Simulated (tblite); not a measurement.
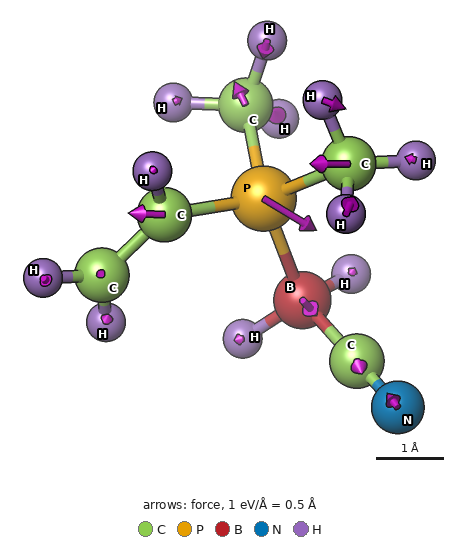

Starting geometry of C5H11BNP with the computed forces as purple arrows. A ball-and-stick model, seen face on.

These are results of GFN2-xTB geometry optimisation, gas phase in tblite, not measurements. 

Q: Is this structure relaxed? If not, where do the atoms go?

A: It isn't relaxed: the largest force vector, on the P atom, is 2.02 eV/Å. The final displacements have little in common with the starting forces (cosine between the two patterns 0.15). The energy falls by 9.76 kcal/mol in 152 geometry steps. An H atom moves most after the best rigid fit: 1.03 Å. By element the largest moves are H 1.03 Å, N 1.02 Å, C 0.57 Å, B 0.20 Å, P 0.16 Å. Near-neighbour distances that change, for instance: C–P 1.765 → 1.811 Å, B–P 1.889 → 1.926 Å, C–H 1.125 → 1.089 Å, C–P 1.819 → 1.836 Å. Bond angles that change, for instance: H–B–H 106.7° → 114.6°, P–B–C 109.0° → 101.3°, P–C–H 104.2° → 111.4°. Among other motions, groups turn about C–P by about 35°, C–P by about 35°.
